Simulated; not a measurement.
Consider bond stretched by 0.8 Å, between Na atomic chains.

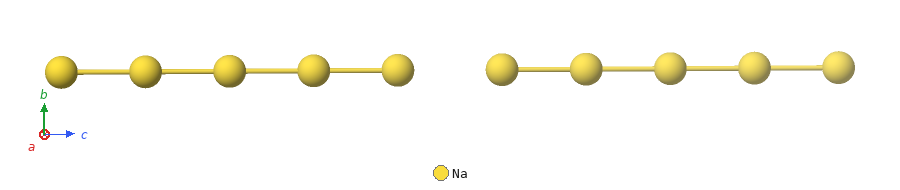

The structure (sodium yellow). Drawn is a stretch of 31 Å of the 78 Å that the atoms span along c, seen along the normal of the bc plane.

The cell holds 24 atoms: 24 Na. Cell: a = 6.000 Å, b = 6.000 Å, c = 91.850 Å, α = 90.0°, β = 90.0°, γ = 90.0°. Electrodes: Na atomic chain; the apex atoms were set 4.150 Å apart. Regions: lower lead, 12 atoms (12 Na); upper lead, 12 atoms (12 Na). Vacuum lies along a, b and c.

```xyz
24
Lattice="6.0000 0.0000 0.0000 0.0000 6.0000 0.0000 0.0000 0.0000 91.8500" Properties=species:S:1:pos:R:3
Na    3.0000    3.0000    0.0000
Na    3.0000    3.0000    3.3500
Na    3.0000    3.0000    6.7000
Na    3.0000    3.0000   10.0500
Na    3.0000    3.0000   13.4000
Na    3.0000    3.0000   16.7500
Na    3.0000    3.0000   20.1000
Na    3.0000    3.0000   23.4500
Na    3.0000    3.0000   26.8000
Na    3.0000    3.0000   30.1500
Na    3.0000    3.0000   33.5000
Na    3.0000    3.0000   36.8500
Na    3.0000    3.0000   41.0000
Na    3.0000    3.0000   44.3500
Na    3.0000    3.0000   47.7000
Na    3.0000    3.0000   51.0500
Na    3.0000    3.0000   54.4000
Na    3.0000    3.0000   57.7500
Na    3.0000    3.0000   61.1000
Na    3.0000    3.0000   64.4500
Na    3.0000    3.0000   67.8000
Na    3.0000    3.0000   71.1500
Na    3.0000    3.0000   74.5000
Na    3.0000    3.0000   77.8500
```

Computed with an electronic-structure code: DFT PBE, plane waves, PAW; current against voltage, self-consistent under bias. Run with lead atoms 12, molecule bond stretched by 0.8 A, cutoff 340 eV, 1×1×1 k-mesh, Fermi-Dirac occupations, smearing width 0.1 eV, electrode Na atomic chain.

Bias 1.5 V.

Predict the transmission and channels at 1.5 V against energy.

Each channel passes at most one electron wave, so a value between whole numbers means that at least one channel is partly reflected. At the mean Fermi level the transmission is 0.894 (transmission), 1 (channels, lower lead) and 1 (channels, upper lead).

Bias 1.5 V. The transmission and channels at 1.5 V by energy, zero at the mean Fermi level:

```
energy (eV)  transmission  channels, lower lead  channels, upper lead
     -1.008             0                     0                     1
     -0.801         0.754                     1                     1
     -0.595         0.850                     1                     1
     -0.388         0.834                     1                     1
     -0.207         0.853                     1                     1
      0.000         0.894                     1                     1
      0.207         0.925                     1                     1
      0.388         0.943                     1                     1
      0.595         0.960                     1                     1
      0.801         0.973                     1                     1
      1.008         0.984                     1                     1
```

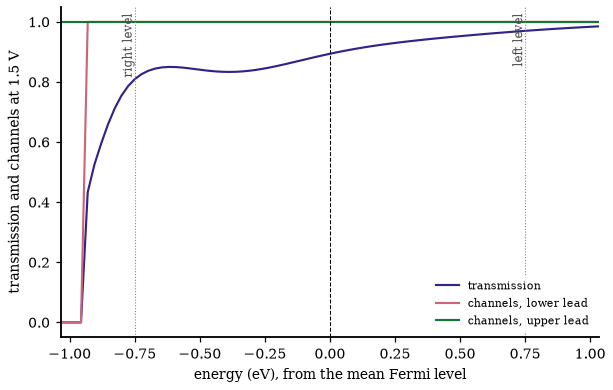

Transmission and channels at 1.5 V, plotted against energy.

Run time: 6.7 min on 4 threads of Arm Neoverse V1, shared host (SCF and current under bias, PBE, Na, 24 atoms, k-mesh 1×1×1, cutoff 340 eV).

[Logs are printed without paths, hosts, clocks, repeated set-up lines and the standing remarks that a program may print on its own settings, such as how far it seeks lower states.]

[Hosts, paths, dates, database ids (printed as entryN), source tags and the programs' standing remarks are cut or masked in the printed files.]
